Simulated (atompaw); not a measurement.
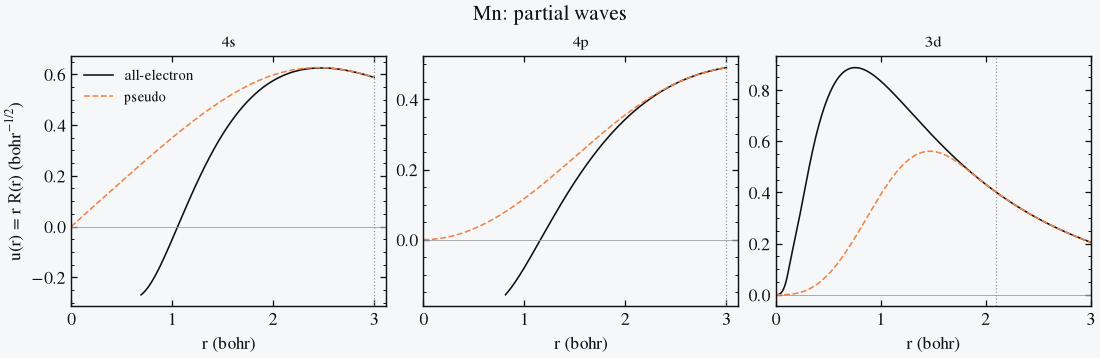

Fig. 1: Pseudo-waves (dashed) against the all-electron radial functions (solid). Dotted lines mark the matching radii. The innermost oscillations of some all-electron curves aren't drawn. Pseudo-waves: 4s has no node; 4p has no node; 3d has no node.

Mn: pseudopotential generation

- system: manganese (Mn, Z = 25), core [Ar], reference valence 3d5 4s1.75 4p0.25, valence charge 7.
- method: PAW (atompaw) potential, LDA (PW92), scalar-relativistic, made with atompaw 4.2.0.5

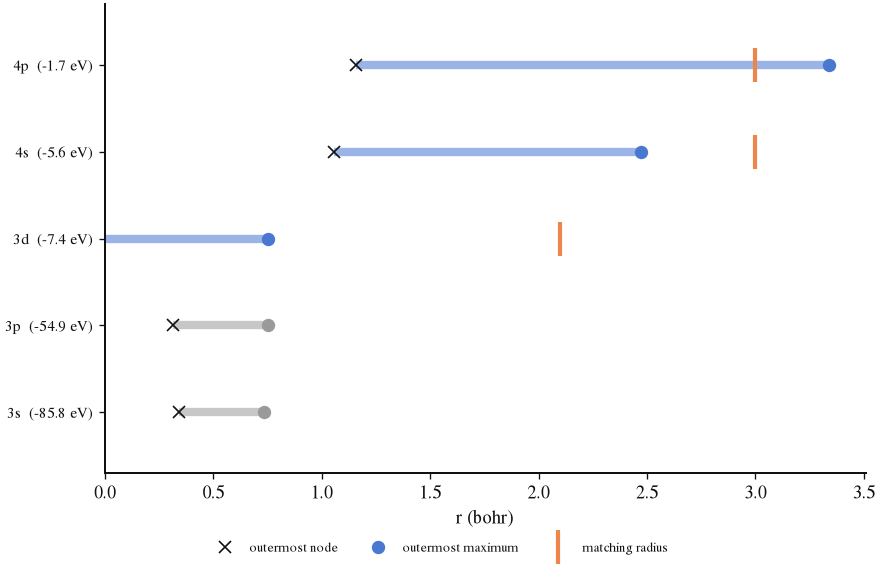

Fig. 2: Outer shells of the all-electron reference atom: each bar runs from the outermost node (or the nucleus) to the outermost maximum of u(r); the tick is the radius chosen for the pseudo-wave. Shells without a tick have no pseudo-wave of their own. Levels, nodes and maxima are from ld1.x, scalar-relativistic.

- Radii against the shells: 3d: 2.10 bohr, outside the maximum; 4s: 3.00 bohr, outside the maximum; 4p: 3.00 bohr, between node and maximum.

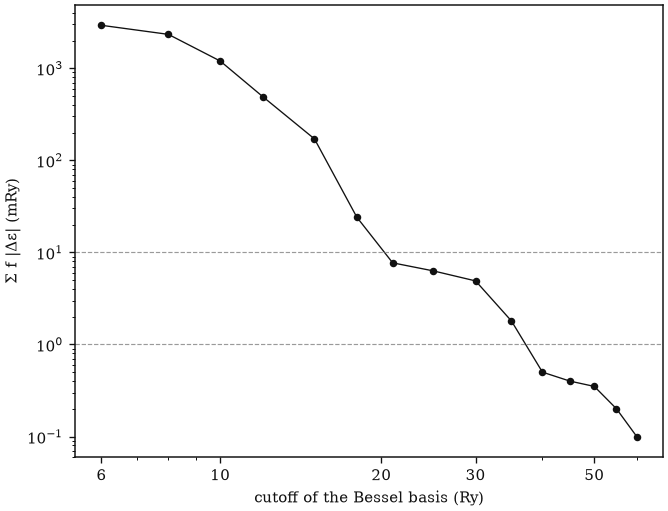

Fig. 3: The pseudo-atom Hamiltonian at the reference potential is diagonalised in spherical Bessel functions (20 bohr box) up to the cutoff. Curve: occupation-weighted sum of the valence levels' distances from their values at 400 Ry.

- Cutoffs for 10 and 1 mRy in the occupation-weighted sum of levels: 21 Ry and 40 Ry, on the ladder of cutoffs that was run.
- Error at 8 Ry: about 2300 mRy.

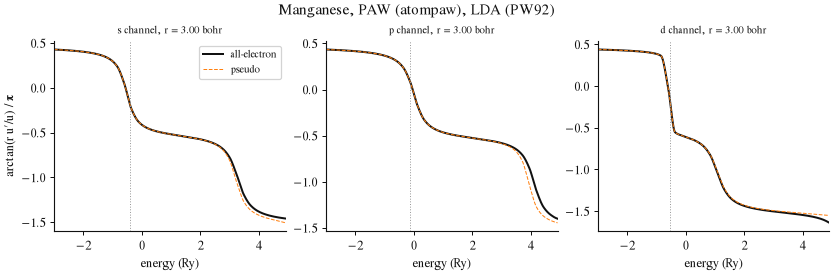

Fig. 4: Unwrapped phase arctan(r u′/u) in units of π against energy, all-electron (solid) and pseudo (dashed); the pseudo phase is matched to the all-electron one at the reference energy. Here u = r R(r). The dotted line marks the reference energy of the channel.

- Range over which the phases agree within 0.05 rad: s: up to about 2.8 Ry; p: up to about 3.4 Ry; d: up to about 3.7 Ry.
- Ghost states: the plot shows none: the two phases stay within 0.63 rad of each other in all channels drawn. The separate test gives: no ghost state below the valence levels in the s, p, d, f channels.
- Poles, where the radial function vanishes at the test radius: s: all-electron at 0.7 Ry, pseudo at 0.7 and 4.8 Ry; p: all-electron at 1.5 Ry, pseudo at 1.5 Ry; d: all-electron at -0.5 and 2.9 Ry, pseudo at -0.5 and 3.2 Ry.

Input and output of the run follow.

## Input file
```
Mn 25
LDA-PW scalarrelativistic loggrid 1500 logderivrange -3 5 201
4 4 3 0 0 0
4 0 1.75
4 1 0.25
3 2 5
0 0 0
c
c
c
v
c
c
v
v
2
3.00 2.74 2.50 1.50
y
1.3
n
y
1.15
n
y
-0.15
n
custom polynom vanderbiltortho gaussian
bessel
3.00
3.00
3.00
3.00
2.10
2.10
```

The lines that ask for output files, and the closing END, are left off the end of the input.

Launched with:
```bash
atompaw < Mn.input > Mn.log
```

## The program's output
```
 Completed calculations for Mn (AE)

 Exchange-correlation type: LDA, Perdew-Wang correlation

 Radial integration grid is logarithmic
 r0 =   3.3078265E-04 h =   8.2695663E-03   n =      1500 rmax =   8.0000000E+01

 Scalar relativistic calculation

 AEatom converged in  43 iterations
   nz     =  25.00
   delta  =       4.270564539442E-17

 All Electron Orbital energies:
  n  l      occupancy      energy
  1  0      2.0000000E+00 -4.7149630E+02
  2  0      2.0000000E+00 -5.4580727E+01
  3  0      2.0000000E+00 -6.3087390E+00
  4  0      1.7500000E+00 -4.0827424E-01
  2  1      6.0000000E+00 -4.6316824E+01
  3  1      6.0000000E+00 -4.0363840E+00
  4  1      2.5000000E-01 -1.2434869E-01
  3  2      5.0000000E+00 -5.4545856E-01

 Total energy
   Total                    :    -2312.21280922804544

 ---
 Completed calculations for Mn (SC)

 Exchange-correlation type: LDA, Perdew-Wang correlation

 Radial integration grid is logarithmic
 r0 =   3.3078265E-04 h =   8.2695663E-03   n =      1500 rmax =   8.0000000E+01

 Scalar relativistic calculation

 SCatom converged in   1 iterations
   nz     =  25.00
   delta  =       9.861091222528E-17

 Valence Electron Orbital energies:
  n  l      occupancy      energy
   4  0      1.7500000E+00 -4.0827424E-01
   4  1      2.5000000E-01 -1.2434869E-01
   3  2      5.0000000E+00 -5.4545856E-01

 Total energy
   Total                    :    -2312.21280922844107
   Valence                  :     -119.25739110865914

 PAW parameters:
       lmax =            2
         rc =    3.0008714927452780
        irc =         1103
   rc_shape =    2.7399153288008393
    rc_vloc =    2.5016494447015414
    rc_core =    1.5104686975790844
   Vloc: truncated form - Vps(r)=A.sin(qr)/r for r<rc
   Projector type: polynomial pseudization + Vanderbilt ortho.
   Gaussian compensation charge shape with gausstol =   1.0000E-04

 Number of basis functions     6
 No.   n  nodes  l      Energy         Cp coeff         Occ
  1    4    3    0   -0.4082742E+00  0.8866302E+02  0.1750000E+01
  2  999    4    0    0.1300000E+01  0.1795682E+01  0.0000000E+00
  3    4    2    1   -0.1243487E+00  0.5807950E+03  0.2500000E+00
  4  999    3    1    0.1150000E+01  0.3010098E+01  0.0000000E+00
  5    3    0    2   -0.5454586E+00 -0.7949532E+02  0.5000000E+01
  6  999    1    2   -0.1500000E+00 -0.5956671E+02  0.0000000E+00

 Eigenvalues of overlap operator (in the basis of projectors):
    1        2.64262514E-02
    2        4.20702275E-02
    3        2.88317584E+00
    4        1.18822061E+01
    5        9.31514810E+01
    6        1.93221804E+02

 Orbital leakage outside PAW augmentation regions
   orb  is_core?  %out_of_sphere
   1 0    T           0.00
   2 0    T           0.00
   3 0    T           0.00
   4 0    F          45.35
   2 1    T           0.00
   3 1    T           0.03
   4 1    F          75.28
   3 2    F           2.83

 Summary of PAW energies
   Total valence energy     :   -119.25732250359552
   Smooth energy            :      9.21534178827021
   One center               :   -128.47266429186573
   Smooth kinetic           :      8.36047276843163
   Vloc energy              :      2.82549865355844
   Smooth exch-corr         :     -7.29783872051664
   One-center xc            :    -92.12247597688584
```

## Summary

- outcome: generated
- cutoffs needed: 21 Ry and 40 Ry (the cutoffs, on a coarse ladder, from which the occupation-weighted sum of valence levels, in a spherical-Bessel basis at the reference potential, stays within 10 and 1 mRy of its value at 400 Ry); ghost states and empty shells don't enter this sum
- ghost test: no ghost state below the valence levels in the s, p, d, f channels (spherical-Bessel basis up to 400 Ry, 20 bohr box)
- lowest eigenvalue of the overlap operator S in a Bessel basis (separate test): 0.19 (s channel)
- overlap eigenvalues printed by atompaw (projector basis): 0.0264, 0.0421, 2.88, 11.9, 93.2, 193
- share of each valence orbital outside the PAW sphere: 4s 45 %, 4p 75 %, 3d 3 %
- range over which the phases arctan(r u′/u) at the test radius agree within 0.05 rad (a looser test near the poles than one of phase shifts): s: up to about 2.8 Ry; p: up to about 3.4 Ry; d: up to about 3.7 Ry
- valence energy, all-electron and PAW: −119.2574 and −119.2573 Ry
- hardware: 1 CPU thread, shared host
- wall time: 10 s
